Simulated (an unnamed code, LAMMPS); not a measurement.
# Aqueous Cs+ and SO4 2-, 1.9 mol of salt per kg of water at 330 K (94 atoms): cheaper and dearer calculations compared, part 2 of 4

One fixed geometry of aqueous Cs+ and SO4 2-, 1.9 mol of salt per kg of water at 330 K (94 atoms) is solved on a ladder of settings. A setting counts as converged where the r.m.s. difference of forces stays under 1 % of the r.m.s. force.

unnamed code; Kohn-Sham DFT, PBE+D4, PAW (set soft_2), plane waves.

The cell: 33 O, 1 S, 58 H and 2 Cs. The network of contacts between molecules at the start is that of the classical potential that made the cell. The concentration wasn't checked against solubility and may exceed it. The density was typed from a rule of thumb and may lie off the real one at this temperature. Only the Γ point is sampled in the main run, in a cell whose shortest periodic width is 10 Å.

So far. Step 3 (Plane-wave single point): The r.m.s. force component of 0.65 eV/Å and the pressure of -0.012 GPa set the scale for the differences below.

## 4. Accuracy high

The program's preset is set to high. The cutoff stays at 420 eV, so this doesn't test the plane-wave basis.

File input.yaml:

```yaml
crystal:
  lattice:
    - [9.89209, 0.0, 0.0]
    - [0.0, 9.89209, 0.0]
    - [0.0, 0.0, 9.89209]
  atoms:
    [... the 94 atom lines of step 3 ...]
kpoints:
  mp_grid: { grid: [1, 1, 1] }
hamiltonian:
  xc: pbe
  dispersion: d4
scf:
  occupations: { method: gaussian, width: 0.025 }
output:
  forces: true
  stress: true
  populations: true
  dos:
    method: { smearing: { sigma: 0.15 } }
    de: 0.1
    projected: { site_lists: { Cs: [Cs], H: [H], O: [O], S: [S] } }
  eigenvalues: true
accuracy: high
```

Run with:

```sh
dft run input.yaml --threads 4 --pin off --max-ram 8192MiB --backend cpu --events-out ev --progress --plain --runs-dir out
```

Numbers of over 12 decimals in the logs are rounded to 6 here.

What it wrote:

```text
[...]
Crystal: 94 atoms, lattice volume = 967.975 Å³
Basis set: ecut = 420 eV, 18949 PW (Γ), exchange–correlation on 160×160×160 points (8 copies of the dense FFT grid, shifted against one another)
Bands: 234, of which v1, the nominal top of the filled ones, is band 140 counted from 1 (139 counted from 0)
Symmetry: 1 space group operations
[...]
k-points: 1
[...]
SCF iter   1: F=—  HF=-31905.796601 eV  |F-HF|=—  |Δ(HF+E_count)|=         —  Δρ=3.13e-3  dr2=8.89e-2  ethr=1.77e-3  ⟨swp⟩=6.0  Hψ=1104  notcnv=0  defer=51
[...]
SCF iter  10: F=—  HF=-31905.728953 eV  |F-HF|=—  |Δ(HF+E_count)|=   9.30e-9  Δρ=4.87e-7  dr2=2.15e-9  ethr=6.73e-12  ⟨swp⟩=2.0  Hψ=287  notcnv=0
SCF iter  11: F=-31905.728953 eV  HF=-31905.728953 eV  |F-HF|=3.20e-10  |Δ(HF+E_count)|=   1.04e-9  Δρ=2.94e-7  dr2=6.32e-10  ethr=1.00e-12  ⟨swp⟩=4.0  Hψ=623  notcnv=0
[...]
SCF 1 converged in 11 iterations: F = -31905.728953 eV  dr2 = 6.32e-10
[...]
SCF converged after 11 iterations
Free energy (F): -31905.728953 eV
[...]
Internal energy: -31905.728953 eV  (E = F + TS)
E sigma→0 (E₀):  -31905.728953 eV
Fermi energy:    1.020514 eV
[...]
Σ components = -31905.728953   (vs F -31905.728953, Δ=0.00e0)
--- Forces (eV/Å), atoms counted from 1 ---
  atom   1  O      1.13141305    -2.11967436    -1.87106960
  atom   2  S     -2.86671072     0.25212241     1.45220455
  atom   3  O     -2.00987468    -0.14317178    -0.00604612
  atom   4  O      0.82066466    -1.64411029    -0.31517457
[...]
atom  94  Cs     0.21377303    -0.15803908     0.02658982
  max |Σ_I F_I| component: 6.62e-6 eV/Å
--- Stress (GPa, compression-positive) ---
       -0.542021       0.259053       0.285448
        0.259052       0.184417       0.280755
        0.285448       0.280755       0.322729
  P = ⅓ Tr σ = -0.0116 GPa (-0.116 kbar)
--- Band table (eV) ---
[...]
--- Löwdin populations: 94 sites ---
  site symbol       q [e]
     0      O      6.7336
     1      S      3.4497
     2      O      6.7743
[...]
93     Cs      8.1130
  spilling = 0.011444 (of n_electrons = 280.000000)
```

It took 14 s on 4 threads of Arm Neoverse V1, shared host; peak memory 1.1 GiB; 53 s of CPU time.

Forces differ from the reference by 0.008 meV/Å r.m.s., 0.0012 % of their size, well within a tolerance of 1 %.

## 5. Functional HSE06+D4

HSE06 mixes in a quarter of exact exchange at short range, which counters self-interaction, at a higher cost. Besides, the parameters of the dispersion term change with the functional.

This step: Kohn-Sham DFT, HSE06+D4, PAW (set soft_2), plane waves (unnamed code).

input.yaml, the sections that differ from step 4:

```yaml
hamiltonian:
  xc: hse06
  dispersion: d4
output:
  forces: true
  stress: true
  populations: intrinsic
  dos:
    method: { smearing: { sigma: 0.08 } }
    de: 0.1
    projected: { site_lists: { Cs: [Cs], H: [H], O: [O], S: [S] } }
  eigenvalues: true
# crystal, kpoints, scf: as in step 4
# accuracy: removed
```

What it wrote:

```text
Warning: output.stress: scf.convergence.dr2_threshold = 1e-7 eV (the SCF's general default) is looser than the 1.6e-9 eV advised for a printed stress (1e-10 eV for each atom of the cell: 94, of which 16 are counted). What an SCF threshold leaves in a stress goes as its square root, and in the free energy as the threshold itself, and one threshold admits the most on a small cell: [...]
Warning: output.stress: scf.exx.energy_threshold = 1e-6 eV is looser than the 1.6e-7 eV advised for a stress under a hybrid functional (1e-8 eV for each atom of the cell: 94, of which 16 are counted). Every SCF of the exchange loop can meet its threshold on dr2 while the loop round them stops early: [...]
exact exchange: scf.exx.singularity resolves to wigner_seitz, which cuts the screened interaction at the faces of the exchange supercell's Wigner-Seitz cell, so that each pair interacts once, at the shortest of its separations (the periodic images that this leaves out come, [...]
[...]
Crystal: 94 atoms, lattice volume = 967.975 Å³
Basis set: ecut = 420 eV, 18949 PW (Γ), exchange–correlation on 144×144×144 points (8 copies of the dense FFT grid, shifted against one another)
Bands: 234, of which v1, the nominal top of the filled ones, is band 140 counted from 1 (139 counted from 0)
Symmetry: 1 space group operations
[...]
k-points: 1
[...]
SCF iter   1: F=—  HF=-31905.367684 eV  |F-HF|=—  |Δ(HF+E_count)|=         —  Δρ=3.00e-3  dr2=8.37e-2  ethr=1.77e-3  ⟨swp⟩=15.0  Hψ=1381  notcnv=0
[...]
SCF iter   4: F=-31905.309410 eV  HF=-31905.309651 eV  |F-HF|=2.40e-4  |Δ(HF+E_count)|=   1.90e-3  Δρ=2.64e-4  dr2=4.00e-4  ethr=1.20e-6  ⟨swp⟩=3.0  Hψ=429  notcnv=0
SCF 1 stopped early in 4 iterations: F = -31905.309410 eV  dr2 = 4.00e-4
[...]
Exchange kernel: α = 0.2500, screened, ω = 0.2079 Å⁻¹, Wigner–Seitz truncation, v(0) = 900.4623 eV·Å³, q-mesh 1×1×1, nearest image of the exchange supercell L = 9.89 Å, pair-density grid 48×48×48, without the augmentation charges, whose exchange is taken in its separable form (sized by the pseudopotential files, 72×72×72 at the most)
Frozen-core exchange: fock
SCF iter   1: F=—  HF=-31910.402294 eV  |F-HF|=—  |Δ(HF+E_count)|=         —  Δρ=5.86e-3  dr2=2.37e-1  ethr=1.43e-6  ⟨swp⟩=14.0  Hψ=1371  notcnv=0
[...]
iter 6 solved again at ethr=4.20e-9 eV; its pass at ethr=9.96e-8 eV (dr2=1.18e-5 eV) is discarded
SCF iter   6: F=-31910.402647 eV  HF=-31910.402655 eV  |F-HF|=8.74e-6  |Δ(HF+E_count)|=   8.60e-5  Δρ=4.43e-5  dr2=1.26e-5  ethr=4.20e-9  ⟨swp⟩=5.0  Hψ=968  notcnv=0
SCF 2 stopped early in 6 iterations: F = -31910.402647 eV  dr2 = 1.26e-5
  Residual-converged pass: ⟨swp⟩=3.0  Hψ=514  notcnv=0  max |occ|·‖R‖ = 5.9e-6 eV (tolerance 6.7e-6 eV)  dr2=1.29e-5  dr2_onsite=6.37e-7  max |Δocc| = 0.0e0
[...]
hybrid outer 1: dexx = +8.810e-2 eV, tail = 9.96e-5 eV
[...]
Frozen-core exchange: fock
SCF iter   1: F=—  HF=-31910.401835 eV  |F-HF|=—  |Δ(HF+E_count)|=         —  Δρ=2.71e-5  dr2=3.58e-6  ethr=1.78e-7  ⟨swp⟩=10.0  Hψ=699  notcnv=0
[...]
SCF iter   5: F=-31910.401836 eV  HF=-31910.401836 eV  |F-HF|=6.08e-10  |Δ(HF+E_count)|=   8.92e-9  Δρ=4.99e-7  dr2=2.00e-9  ethr=1.08e-11  ⟨swp⟩=3.0  Hψ=455  notcnv=0
SCF 3 converged in 5 iterations: F = -31910.401836 eV  dr2 = 2.00e-9
[...]
hybrid outer 2: dexx = +1.177e-6 eV, tail = 1.43e-8 eV, Δε = 1.70e-3 eV (about 2.23e-5 eV left of the loop's levels), ΔF = 2.46e-3 eV/Å (tail 1.87e-4)
[...]
hybrid SCF converged: 2 outer / 11 inner (+4 warm-up), last move |dexx| = 1.18e-6 eV, tail = 1.43e-8 eV
Stability not checked: this state was not tested for a lower state beside it, because the functional holds exact exchange (a hybrid, or Hartree-Fock), whose exchange loop this test does not read (fock_operator; see scf.lower_state_search)
Free energy (F): -31910.401836 eV
Frozen-core exchange: fock
[...]
Internal energy: -31910.401836 eV  (E = F + TS)
E sigma→0 (E₀):  -31910.401836 eV
Fermi energy:    0.525989 eV
[...]
Σ components = -31910.401836   (vs F -31910.401836, Δ=-3.64e-12)
--- Forces (eV/Å), atoms counted from 1 ---
  atom   1  O      0.87795771    -1.94844358    -0.75002599
  atom   2  S     -3.07768138     0.48494138     1.51950167
  atom   3  O     -0.91893446    -0.33833378    -0.06357818
  atom   4  O      0.66478880    -0.84650770    -1.12432784
[...]
atom  94  Cs     0.20647336    -0.14480786     0.02425234
  max |Σ_I F_I| component: 3.20e-4 eV/Å
--- Stress (GPa, compression-positive) ---
       -2.931660       0.346122       0.298665
        0.346122      -2.174719       0.473948
        0.298665       0.473947      -2.168260
  P = ⅓ Tr σ = -2.4249 GPa (-24.249 kbar)
--- Band table (eV) ---
[...]
--- intrinsic populations: 94 sites ---
  site symbol       q [e]
     0      O      6.8989
     1      S      3.4305
     2      O      6.9406
[...]
93     Cs      8.0976
  spilling = 0.000000 (of n_electrons = 280.000000)
```

Wall time 1.8 min (4 threads); peak memory 2.2 GiB; 6.6 min of CPU time.

The program notes that the exchange threshold is loose for the stress and the SCF threshold is loose for the stress.

Forces differ from the reference by 365 meV/Å r.m.s., 57 % of their size; the pressure by -2.4 GPa and the gap by +1.8 eV. The program warns that the dispersion model switches parameters near this geometry, so part of the change in forces and pressure may be an artefact.

The run gave:

```
free energy                                      : -31910.4018 eV
free energy per atom                             : -339.4724 eV/atom
SCF cycles                                       : 15
pressure                                         : -2.425 GPa
r.m.s. force component                           : 0.8434 eV/Å
longest force                                    : 3.466 eV/Å
Fermi energy                                     : 0.526 eV
gap (highest filled to lowest empty level) : 6.072 eV
```

Length of the force by element and coordination:

```
element  coordination  atoms  mean length of the force (eV/Å)  spread  least   most
     Cs           all      2                            0.727   0.474  0.253   1.20
     Cs             6      1                            0.253       0  0.253  0.253
     Cs             7      1                             1.20       0   1.20   1.20
      H           all     58                             1.49   0.349  0.796   2.10
      O           all     33                             1.19   0.369  0.510   2.34
      O             1      3                             1.86   0.624  0.981   2.34
      O             2     19                             1.11   0.276  0.510   1.56
      O             3     10                             1.13   0.191  0.824   1.43
      O             4      1                             1.20       0   1.20   1.20
      S           all      1                             3.47       0   3.47   3.47
```

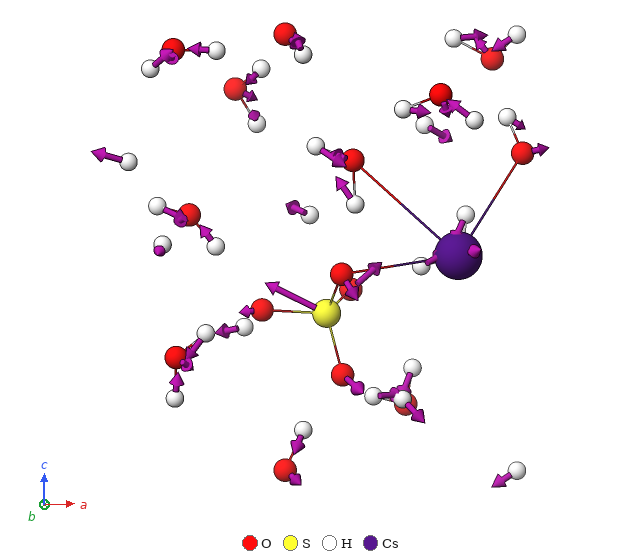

Forces as arrows; the longest in the cell is 3.47 eV/Å. Drawn is a slice 4 Å thick, seen along the normal of the ac plane. Bonds to atoms that aren't drawn are left out.

Intrinsic-atomic-orbital charges by element and coordination:

```
element  coordination  atoms  mean charge (e)  spread   least    most
     Cs           all      2            0.908  0.0059   0.902   0.914
     Cs             6      1            0.902       0   0.902   0.902
     Cs             7      1            0.914       0   0.914   0.914
      H           all     58            0.386  0.0098   0.361   0.408
      O           all     33           -0.811  0.0483  -0.941  -0.756
      O             1      3           -0.922  0.0173  -0.941  -0.899
      O             2     19           -0.796   0.039  -0.933  -0.760
      O             3     10           -0.805  0.0233  -0.846  -0.756
      O             4      1           -0.831       0  -0.831  -0.831
      S           all      1             2.57       0    2.57    2.57
```

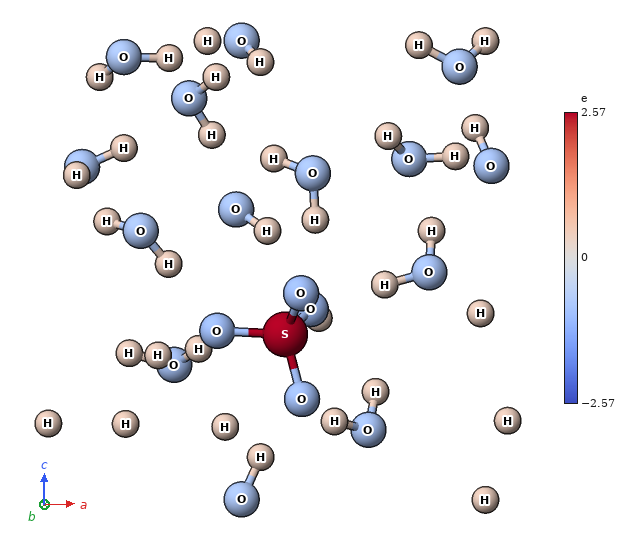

Atoms coloured by intrinsic-atomic-orbital charge. Drawn is a slice 4 Å thick, seen along the normal of the ac plane. Bonds to atoms that aren't drawn are left out.

States in the cell by windows of 1 eV, zero at the Fermi level; the larger projections on atomic orbitals stand beside the total:

```
from (eV)  to (eV)  total   O p  H s  Cs p
      -14      -13    2.0   0.9  0.2   0.0
      -13      -12    0.0   0.0  0.0   0.0
      -12      -11    6.0   3.8  1.2   0.1
      -11      -10   24.7  16.8  6.9   0.2
      -10       -9   30.6  21.1  7.8   0.5
       -9       -8   14.7   3.7  0.8   9.8
       -8       -7   13.6  10.6  1.2   0.4
       -7       -6   23.1  18.9  1.6   0.3
       -6       -5   25.8  22.7  0.9   0.2
       -5       -4   37.9  36.6  0.2   0.2
       -4       -3   31.0  30.3  0.1   0.2
       -3       -2    0.7   0.6  0.0   0.0
       -2        2    0.0   0.0  0.0   0.0
        2        3    0.4   0.0  0.2   0.0
        3        4    1.6   0.0  0.7   0.0
        4        5    5.4   0.4  2.9   0.0
```

The curve was stored every 0.100 eV, coarse against its broadening of 0.08 eV, so these counts are rough.

Between -26 and -14 eV lie 68 more states.

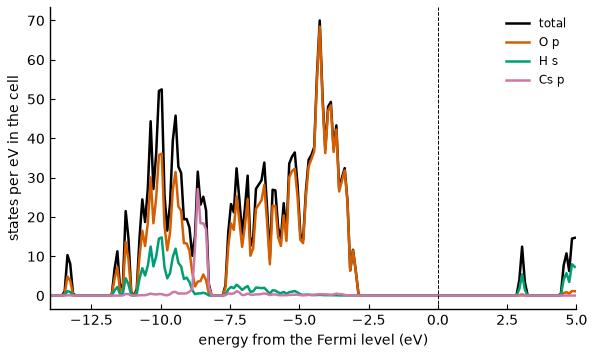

Total and projected density of states, with the broadening of the input.

The levels nearest the highest filled one (over half full), pooled over k-points and spins:

```
level less the highest filled one (eV)  occupation
                                -0.461           2
                                -0.381           2
                                -0.364           2
                                -0.268           2
                                -0.226           2
                                     0           2
                                  6.07           0
                                  7.64           0
                                  7.86           0
                                  7.99           0
                                  8.17           0
                                  8.26           0
```

## 6. Own harder PAW set (930 eV)

The potentials are swapped, which tests an error that a higher cutoff doesn't remove. Both sets freeze the same number of core electrons. Besides, the cutoff goes from 420 to 930 eV.

This step: Kohn-Sham DFT, PBE+D4, PAW (dft set), plane waves (unnamed code).

input.yaml: that of step 5 with these lines changed.

```diff
@@ -10,4 +10,5 @@
 hamiltonian:
-  xc: hse06
+  xc: pbe
   dispersion: d4
+  pseudopotentials: { kind: paw, source: dft }
 scf:
@@ -17,3 +18,3 @@
   stress: true
-  populations: intrinsic
+  populations: true
   dos:
```

What it wrote:

```text
[...]
Crystal: 94 atoms, lattice volume = 967.975 Å³
Basis set: ecut = 930 eV, 62525 PW (Γ), exchange–correlation on 240×240×240 points (8 copies of the dense FFT grid, shifted against one another)
Bands: 234, of which v1, the nominal top of the filled ones, is band 140 counted from 1 (139 counted from 0)
Symmetry: 1 space group operations
[...]
k-points: 1
[...]
SCF iter   1: F=—  HF=-31988.680425 eV  |F-HF|=—  |Δ(HF+E_count)|=         —  Δρ=1.08e-1  dr2=1.05e2  ethr=3.10e-3  ⟨swp⟩=16.0  Hψ=2514  notcnv=0  defer=44
[...]
SCF iter  11: F=—  HF=-31956.478813 eV  |F-HF|=—  |Δ(HF+E_count)|=   1.51e-7  Δρ=8.55e-6  dr2=5.10e-7  ethr=1.46e-9  ⟨swp⟩=2.0  Hψ=292  notcnv=0  defer=87
SCF iter  12: F=-31956.478813 eV  HF=-31956.478813 eV  |F-HF|=1.30e-8  |Δ(HF+E_count)|=   9.39e-8  Δρ=2.95e-6  dr2=6.58e-8  ethr=3.57e-11  ⟨swp⟩=41.0  Hψ=4330  notcnv=0
[...]
SCF 1 converged in 12 iterations: F = -31956.478813 eV  dr2 = 6.58e-8
[...]
SCF converged after 12 iterations
Free energy (F): -31956.478813 eV
[...]
Internal energy: -31956.478813 eV  (E = F + TS)
E sigma→0 (E₀):  -31956.478813 eV
Fermi energy:    1.014966 eV
[...]
Σ components = -31956.478813   (vs F -31956.478813, Δ=0.00e0)
--- Forces (eV/Å), atoms counted from 1 ---
  atom   1  O      1.13420813    -2.12155050    -1.87516097
  atom   2  S     -2.87452131     0.25603150     1.45621958
  atom   3  O     -2.01059583    -0.14205750    -0.00663358
  atom   4  O      0.82171881    -1.64818929    -0.31573889
[...]
atom  94  Cs     0.21412483    -0.15774533     0.02695352
  max |Σ_I F_I| component: 1.20e-4 eV/Å
--- Stress (GPa, compression-positive) ---
       -0.602428       0.262875       0.284241
        0.262874       0.127080       0.287745
        0.284241       0.287745       0.264288
  P = ⅓ Tr σ = -0.0704 GPa (-0.704 kbar)
--- Band table (eV) ---
[...]
--- Löwdin populations: 94 sites ---
  site symbol       q [e]
     0      O      6.7412
     1      S      3.4291
     2      O      6.7815
[...]
93     Cs      8.1123
  spilling = 0.011637 (of n_electrons = 280.000000)
```

Run time: 46 s. Hardware: 4 threads; peak memory 3.3 GiB.

Keys that differ from the reference: hamiltonian.pseudopotentials.kind = "paw" and hamiltonian.pseudopotentials.source = "dft".

Forces differ from the reference by 11 meV/Å r.m.s., 1.8 % of their size; the pressure by -0.059 GPa and the gap by +0.0052 eV.

## 7. Cutoff 200 eV

The basis is cut, and this run measures the price in accuracy. It goes from 420 to 200 eV.

This step: Kohn-Sham DFT, PBE+D4, PAW (set soft_2), plane waves (unnamed code).

input.yaml, the sections that differ from step 6:

```yaml
hamiltonian:
  xc: pbe
  dispersion: d4
output:
  forces: true
  stress: true
  populations: intrinsic
  dos:
    method: { smearing: { sigma: 0.1 } }
    de: 0.1
    projected: { site_lists: { Cs: [Cs], H: [H], O: [O], S: [S] } }
  eigenvalues: true
basis:
  ecutwfc: "200 eV"
# crystal, kpoints, scf: as in step 6
```

What it wrote:

```text
Warning: basis.ecutwfc = 200 eV is below the records' recommended 420 eV, and the density's cutoff is lower with it unless basis.ecutrho_ratio is high enough to keep the records' density cutoff: compare with a run at a higher cutoff
[...]
Crystal: 94 atoms, lattice volume = 967.975 Å³
Basis set: ecut = 200 eV, 6235 PW (Γ), exchange–correlation on 96×96×96 points (8 copies of the dense FFT grid, shifted against one another)
Bands: 234, of which v1, the nominal top of the filled ones, is band 140 counted from 1 (139 counted from 0)
Symmetry: 1 space group operations
[...]
k-points: 1
[...]
SCF iter   1: F=—  HF=-31700.225734 eV  |F-HF|=—  |Δ(HF+E_count)|=         —  Δρ=1.11e-1  dr2=4.67e1  ethr=1.77e-3  ⟨swp⟩=6.0  Hψ=1101  notcnv=0  defer=42
[...]
SCF iter   9: F=-31684.077763 eV  HF=-31684.077763 eV  |F-HF|=3.45e-8  |Δ(HF+E_count)|=   3.34e-7  Δρ=3.24e-6  dr2=8.35e-8  ethr=3.57e-11  ⟨swp⟩=15.0  Hψ=1576  notcnv=0
[...]
SCF 1 converged in 9 iterations: F = -31684.077763 eV  dr2 = 8.35e-8
[...]
SCF converged after 9 iterations
Free energy (F): -31684.077763 eV
[...]
Internal energy: -31684.077763 eV  (E = F + TS)
E sigma→0 (E₀):  -31684.077763 eV
Fermi energy:    0.923216 eV
[...]
--- Forces (eV/Å), atoms counted from 1 ---
  atom   1  O      0.81641519    -1.82263706    -0.80297969
  atom   2  S     -2.43785393     0.39172308     1.30026475
  atom   3  O     -0.56641478    -0.32231090    -0.04510018
  atom   4  O      0.64088510    -0.69933461    -0.82387530
  atom   5  O      1.12107878     0.83940396     1.00971442
  atom   6  O     -0.40801069     0.78430273     0.00037799
  atom   7  H      0.24211066    -0.61116581    -1.27744386
  atom   8  H     -0.04962602    -0.99194712     0.96054111
  atom   9  O      1.13372533    -0.02609793    -0.48066552
  atom  10  H     -0.79196451     0.69857494    -1.02837306
  atom  11  H     -0.37939221    -0.73248180     0.97416954
  atom  12  O      0.87748075    -0.18117616     1.38684644
  atom  13  H     -0.38172161    -0.80556324    -1.44377571
  atom  14  H     -0.12673479     1.31452918     0.17347000
[...]
atom  93  Cs     0.63774821    -0.96771614     0.25598017
  atom  94  Cs     0.19064150    -0.13397933     0.01504449
  max |Σ_I F_I| component: 6.29e-4 eV/Å
--- Stress (GPa, compression-positive) ---
       -3.485717       0.350308       0.350670
        0.350308      -2.708998       0.401194
        0.350670       0.401194      -2.512723
  P = ⅓ Tr σ = -2.9025 GPa (-29.025 kbar)
--- Band table (eV) ---
[...]
--- intrinsic populations: 94 sites ---
  site symbol       q [e]
     0      O      6.8813
     1      S      3.4780
     2      O      6.9180
[...]
93     Cs      8.0997
  spilling = 0.000000 (of n_electrons = 280.000000)
```

The job ended after 6.4 s (4 threads; peak memory 0.54 GiB; 24 s of CPU time).

The program notes that the cutoff lies under the one recommended for these potentials.

Forces differ from the reference by 583 meV/Å r.m.s., 90 % of their size, far over a tolerance of 1 %; the energy by +2358 meV/atom, the pressure by -2.9 GPa and the gap by -0.42 eV. The setting is coarser than the default on purpose.

(Continued in part 3 of 4.)

[Logs are printed without paths, hosts, clocks, repeated set-up lines and the standing remarks that a program may print on its own settings, such as how far it seeks lower states.]

[Hosts, paths, dates, database ids (printed as entryN), source tags and the programs' standing remarks are cut or masked in the printed files.]
